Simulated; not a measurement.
# AlP and GaP mixed: the bands of Al₇GaP₈

An alloy of AlP and GaP with 12.5 % of GaP (Al₇GaP₈, 16 atoms in one periodic arrangement; its atoms are relaxed, its cell lies between those of the end members). It has the zinc-blende structure. The map gives the weight that the alloy's states hold at each wave vector k of the two-atom cell. For this picture levels are drawn 120 meV wide (full width at half height); bright means much weight. Computed with LDA (a plane-wave cutoff of 420 eV and 4 × 4 × 4 k-points). Zero is the highest filled state on the path.

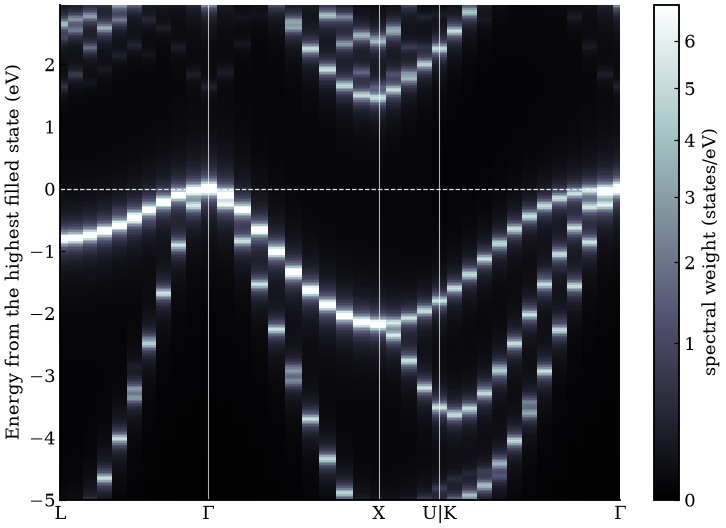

The table counts levels that hold over a fifth of a state; what lies within 0.08 eV is counted together and can hold more than one state. Of the labelled points, X has the lowest empty level, at 1.46 eV.

| point | highest filled level (eV) | small-cell states held | lowest empty level (eV) | small-cell states held  |
| --- | --- | --- | --- | --- |
| L | −0.79 | 1.99 | 2.65 | 0.75 |
| Γ | 0.00 | 2.96 | over 3.0 | – |
| X | −2.17 | 2.00 | 1.46 | 0.99 |
| U | −1.80 | 0.99 | 2.25 | 0.95 |
| K | −1.80 | 0.99 | 2.25 | 0.95 |

Semilocal gaps are too small as a rule, and one small cell can't show the smooth broadening of a true random alloy. Spin–orbit coupling is left out.

The run (SCF, states at listed k-points and DOS, LDA, Al7GaP8, 16 atoms, k-mesh 4×4×4, cutoff 420 eV) took 20 s on 4 threads of Arm Neoverse V2, shared host.
